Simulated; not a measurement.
Input file:

```
crystal:
  periodic: [false, false, false]
  atoms:
    - {symbol: C, position_ang: [-2.083953, -2.451262, -0.003184]}
    - {symbol: C, position_ang: [-1.872845, -2.299354, -1.315928]}
    - {symbol: C, position_ang: [-1.139448, -1.128661, -1.905688]}
    - {symbol: C, position_ang: [-0.563993, -0.504267, 0.467905]}
    - {symbol: C, position_ang: [-1.586409, -1.481310, 1.036583]}
    - {symbol: N, position_ang: [-1.030679, -0.014561, -0.888955]}
    - {symbol: H, position_ang: [-2.654141, -3.314005, 0.352325]}
    - {symbol: H, position_ang: [-2.239234, -3.037836, -2.033968]}
    - {symbol: H, position_ang: [-0.112250, -1.383347, -2.216411]}
    - {symbol: H, position_ang: [-1.657943, -0.716608, -2.785286]}
    - {symbol: H, position_ang: [-1.953795, 0.430311, -0.783323]}
    - {symbol: H, position_ang: [-0.399919, 0.718287, -1.238476]}
    - {symbol: H, position_ang: [0.410078, -0.984607, 0.295451]}
    - {symbol: H, position_ang: [-0.414358, 0.377794, 1.105562]}
    - {symbol: H, position_ang: [-1.110792, -2.025659, 1.869124]}
    - {symbol: H, position_ang: [-2.436050, -0.941622, 1.495136]}
basis:
  gaussian: {orbitals: def2-SVPD}
total_charge: 1
hamiltonian: {xc: pbe0}
output: {forces: true, orbitals: {seedname: orbitals}}
```

Launched as:

```sh
dft run input.yaml --threads 4 --pin off --max-ram 7830MiB --events-out events.jsonl --progress --plain --runs-dir runs
```

Geometry: B3LYP/def2-SVP.

All numbers below come from an electronic-structure code, isolated molecule in a Gaussian basis; Kohn-Sham density functional theory, functional PBE0.

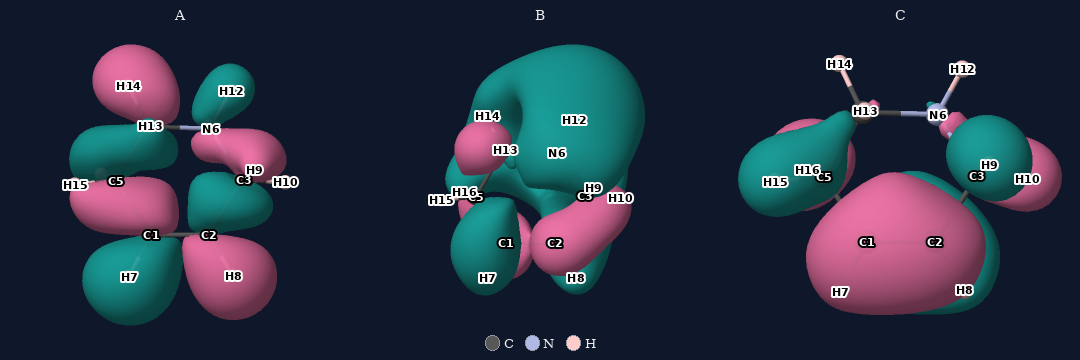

C$_{5}$H$_{10}$N (SMILES C1=CC[NH2+]CC1) (charge +1). Three frontier orbitals at ±0.06 Å⁻³ᐟ² (teal and pink are the two phases), in no order.

Q: Which picture is the HOMO−1, the HOMO and the LUMO?

A: A is the HOMO−1 (−14.23 eV). It lies mainly on C1 (about 20 %), C5 (about 15 %), C2 (about 15 %), H7 (about 10 %), C4 (about 10 %) and H8 (about 10 %). C is the HOMO (−11.86 eV). By Hirshfeld shares it lies mainly on C2 (about 35 %), C1 (about 35 %) and C5 (about 5 %); π-bonding across C2–C1. B is the LUMO (−4.66 eV). By Hirshfeld shares it lies mainly on H12 (about 15 %), H11 (about 15 %), C1 (about 10 %), C2 (about 10 %), N6 (about 10 %) and C3 (about 10 %).

Q: What is the HOMO–LUMO gap?

A: 7.20 eV between the orbital energies.

The run behind this (16 atoms in its input) took 4.5 s of wall time on 4 threads of Arm Neoverse V1. The host was shared, and the program was a development build.
